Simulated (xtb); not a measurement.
## CH5FS2Si: frequency calculation (part 1 of 2)

The run: frequency calculation of CH5FS2Si, SMILES FC([SiH3])SS. Method and program: GFN1-xTB (xtb 6.7.1 later snapshot).

The geometry was optimised with GFN1-xTB.

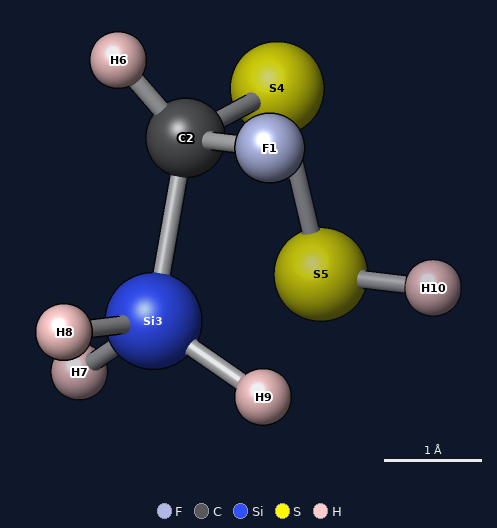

*The input geometry (ball-and-stick view, seen at a tilt; atoms are numbered from 1 in the order of the input).*

Bond lengths as drawn: C–F 1.41 Å, C–H 1.09 Å, C–S 1.80 Å, C–Si 1.92 Å, H–S 1.33 Å, H–Si 1.44 to 1.47 Å and S–S 2.07 Å.

### Input file (geom.xyz)
```
10

F     -1.07845    -1.45808    -0.05379
C     -1.13506    -0.07732     0.25037
Si     0.26461     0.34107    -0.99590
S     -0.58878     0.17267     1.94386
S      1.40779     0.43147     1.46573
H     -2.19475     0.18634     0.18877
H      0.76474     1.70136    -0.99766
H     -0.48062     0.24932    -2.25926
H      1.24147    -0.71474    -1.13367
H      1.79906    -0.83210     1.59156
```

### File xtb.inp
```
$chrg 0
$spin 0
$thermo
   temp=298.15,400.0,600.0,800.0,1000.0,1500.0
$end
```

Command:
```bash
xtb geom.xyz --hess --gfn 1 --input xtb.inp > out.txt
```

### The program's output
```
* xtb version 6.7.1
   ID    Z sym.   atoms
    1    9 F      1
    2    6 C      2
    3   14 Si     3
    4   16 S      4, 5
    5    1 H      6-10

           -------------------------------------------------
          |                Calculation Setup                |
           -------------------------------------------------

          program call               : xtb geom.xyz --hess --gfn 1 --input xtb.inp
          coordinate file            : geom.xyz
          omp threads                :                     1

           -------------------------------------------------
          |                 G F N 1 - x T B                 |
           -------------------------------------------------

      * Hamiltonian:
        H0-scaling (s, p, d)           1.850000    2.250000    2.000000
        zeta-weighting                 0.000000
      * Dispersion:
        s8                             2.400000
        a1                             0.630000
        a2                             5.000000
        s9                             0.000000
      * Repulsion:
        kExp                           1.500000
        rExp                           1.000000
      * Coulomb:
        alpha                          2.000000
        third order                    atomic
        anisotropic                    false
      * Halogen bond correction:
        rad-scale                      1.300000
        damping                        0.440000

          ...................................................
          :                      SETUP                      :
          :.................................................:
          :  # basis functions                  48          :
          :  # atomic orbitals                  45          :
          :  # shells                           23          :
          :  # electrons                        32          :
          :  # halogen bonds                     0          :
          :  max. iterations                   250          :
          :  Hamiltonian                  GFN1-xTB          :
          :  restarted?                      false          :
          :  GBSA solvation                  false          :
          :  PC potential                    false          :
          :  electronic temp.          300.0000000     K    :
          :  accuracy                    1.0000000          :
          :  -> integral cutoff          0.2500000E+02      :
          :  -> integral neglect         0.1000000E-07      :
          :  -> SCF convergence          0.1000000E-05 Eh   :
          :  -> wf. convergence          0.2000000E-04 e    :
          :  Broyden damping             0.4000000          :
          :  net charge                          0          :
          :  unpaired electrons                  0          :
          ...................................................

 iter      E             dE          RMSdq      gap      omega  full diag
   1    -19.2509017 -0.192509E+02  0.531E+00    4.16       0.0  T
   2    -19.2864911 -0.355894E-01  0.314E+00    4.00       1.0  T
   3    -19.2871680 -0.676882E-03  0.780E-01    3.88       1.0  T
   4    -19.2885814 -0.141344E-02  0.271E-01    3.88       1.0  T
   5    -19.2889527 -0.371299E-03  0.871E-02    3.92       1.0  T
   6    -19.2890261 -0.733274E-04  0.912E-03    3.92       3.5  T
   7    -19.2890267 -0.614193E-06  0.354E-03    3.92       8.9  T
   8    -19.2890267 -0.438897E-07  0.120E-03    3.92      26.4  T
   9    -19.2890267 -0.169027E-08  0.243E-04    3.92     130.1  T
  10    -19.2890267 -0.171021E-09  0.608E-05    3.92     520.1  T
  11    -19.2890267 -0.310507E-10  0.123E-05    3.92    2580.6  T

   *** convergence criteria satisfied after 11 iterations ***

         #    Occupation            Energy/Eh            Energy/eV
      -------------------------------------------------------------
         1        2.0000           -0.9212128             -25.0675
       ...           ...                  ...                  ...
        10        2.0000           -0.5252298             -14.2922
        11        2.0000           -0.5002619             -13.6128
        12        2.0000           -0.4689945             -12.7620
        13        2.0000           -0.4624422             -12.5837
        14        2.0000           -0.4449960             -12.1090
        15        2.0000           -0.4407915             -11.9945
        16        2.0000           -0.4250632             -11.5666 (HOMO)
        17                         -0.2810853              -7.6487 (LUMO)
        18                         -0.1997389              -5.4352
        19                         -0.1880252              -5.1164
        20                         -0.1754515              -4.7743
        21                         -0.1486158              -4.0440
       ...                                ...                  ...
        45                          1.6772876              45.6413
      -------------------------------------------------------------
                  HL-Gap            0.1439779 Eh            3.9178 eV
             Fermi-level           -0.3530743 Eh           -9.6076 eV

 SCC (total)                   0 d,  0 h,  0 min,  0.009 sec
 SCC setup                      ...        0 min,  0.000 sec (  0.653%)
 Dispersion                     ...        0 min,  0.000 sec (  0.290%)
 classical contributions        ...        0 min,  0.000 sec (  0.065%)
 integral evaluation            ...        0 min,  0.002 sec ( 22.041%)
 iterations                     ...        0 min,  0.003 sec ( 37.384%)
 molecular gradient             ...        0 min,  0.003 sec ( 37.922%)
 printout                       ...        0 min,  0.000 sec (  1.529%)

         :::::::::::::::::::::::::::::::::::::::::::::::::::::
         ::                     SUMMARY                     ::
         :::::::::::::::::::::::::::::::::::::::::::::::::::::
         :: total energy             -19.210395432259 Eh    ::
         :: gradient norm              0.000065434672 Eh/a0 ::
         :: HOMO-LUMO gap              3.917837543171 eV    ::
         ::.................................................::
         :: SCC energy               -19.289026726026 Eh    ::
         :: -> electrostatic           0.023807758279 Eh    ::
         :: repulsion energy           0.083198229801 Eh    ::
         :: dispersion energy         -0.004566936034 Eh    ::
         :: halogen bond corr.         0.000000000000 Eh    ::
         :: add. restraining           0.000000000000 Eh    ::
         :: total charge              -0.000000000000 e     ::
         :::::::::::::::::::::::::::::::::::::::::::::::::::::

           -------------------------------------------------
          |                Numerical Hessian                |
           -------------------------------------------------
step length          :   0.00500
SCC accuracy         :   0.30000
Hessian scale factor :   1.00000
frozen atoms in %    :   0.00000    0
RMS gradient         :   0.00007
estimated CPU  time      0.01 min

writing file <hessian>, containing the non-mass-weighted Hessian matrix in atomic units (Eₕ/Bohr²).

 projected vibrational frequencies (cm⁻¹)
eigval :       -0.00    -0.00    -0.00    -0.00     0.00     0.00
eigval :       60.67    92.65   195.94   273.16   350.16   366.32
eigval :      424.72   540.44   578.77   590.85   667.33   771.07
eigval :      787.65   831.16   896.49   941.63  1028.02  1065.58
eigval :     1230.03  2129.21  2221.75  2248.71  2607.24  3003.58
           -------------------------------------------------
          |                Property Printout                |
           -------------------------------------------------

    * Orbital Energies and Occupations

         #    Occupation            Energy/Eh            Energy/eV
      -------------------------------------------------------------
         1        2.0000           -0.9212126             -25.0675
       ...           ...                  ...                  ...
         4        2.0000           -0.6455091             -17.5652
         5        2.0000           -0.6172100             -16.7951
         6        2.0000           -0.5740754             -15.6214
         7        2.0000           -0.5685469             -15.4709
         8        2.0000           -0.5626320             -15.3100
         9        2.0000           -0.5403956             -14.7049
        10        2.0000           -0.5252297             -14.2922
        11        2.0000           -0.5002618             -13.6128
        12        2.0000           -0.4689946             -12.7620
        13        2.0000           -0.4624423             -12.5837
        14        2.0000           -0.4449959             -12.1090
        15        2.0000           -0.4407915             -11.9945
        16        2.0000           -0.4250632             -11.5666 (HOMO)
        17                         -0.2810852              -7.6487 (LUMO)
        18                         -0.1997388              -5.4352
        19                         -0.1880251              -5.1164
        20                         -0.1754516              -4.7743
        21                         -0.1486159              -4.0440
        22                         -0.1292863              -3.5181
        23                         -0.1150304              -3.1301
        24                         -0.0996031              -2.7103
        25                         -0.0896382              -2.4392
        26                         -0.0771526              -2.0994
        27                         -0.0742119              -2.0194
       ...                                ...                  ...
        45                          1.6772874              45.6413
      -------------------------------------------------------------
                  HL-Gap            0.1439780 Eh            3.9178 eV
             Fermi-level           -0.3530742 Eh           -9.6076 eV

  Mulliken/CM5 charges         n(s)   n(p)   n(d)
     1     -0.27500 -0.29473   1.834  5.441  0.000
     2      0.17017  0.18036   1.094  2.736  0.000
     3      0.21676 -0.08849   1.260  1.876  0.646
     4     -0.03834 -0.05525   1.942  4.074  0.022
     5     -0.04530 -0.11053   1.926  4.092  0.026
     6      0.04142  0.10221   0.959  0.000  0.000
     7     -0.07829  0.01102   1.078  0.000  0.000
     8     -0.08626 -0.00187   1.086  0.000  0.000
     9     -0.06816  0.02299   1.068  0.000  0.000
    10      0.16299  0.23429   0.837  0.000  0.000

Wiberg/Mayer (AO) data.
largest (>0.10) Wiberg bond orders for each atom

 ---------------------------------------------------------------------------
     #   Z sym  total        # sym  WBO       # sym  WBO       # sym  WBO
 ---------------------------------------------------------------------------
     1   9      1.074 --     2      0.840     3      0.161
     2   6      3.732 --     4      0.975     6      0.960     3      0.886
                             1      0.840
     3  14      4.299 --     9      0.937     8      0.936     7      0.935
                             2      0.886     5      0.365     1      0.161
     4  16      2.168 --     5      1.057     2      0.975
     5  16      2.432 --     4      1.057    10      0.951     3      0.365
     6   1      1.016 --     2      0.960
     7   1      0.990 --     3      0.935
     8   1      0.985 --     3      0.936
     9   1      0.993 --     3      0.937
    10   1      0.989 --     5      0.951
 ---------------------------------------------------------------------------

Topologies differ in total number of bonds
Writing topology from bond orders to xtbtopo.mol

 dipole moment from electron density (au)
     X       Y       Z
   0.2305   0.1019   0.8932  total (Debye):    2.359
```

The xtb run behind this (10 atoms in its input) took 0.44 s (wall time) on one thread of Arm Neoverse V2. The host was shared with other jobs, which can slow a run.
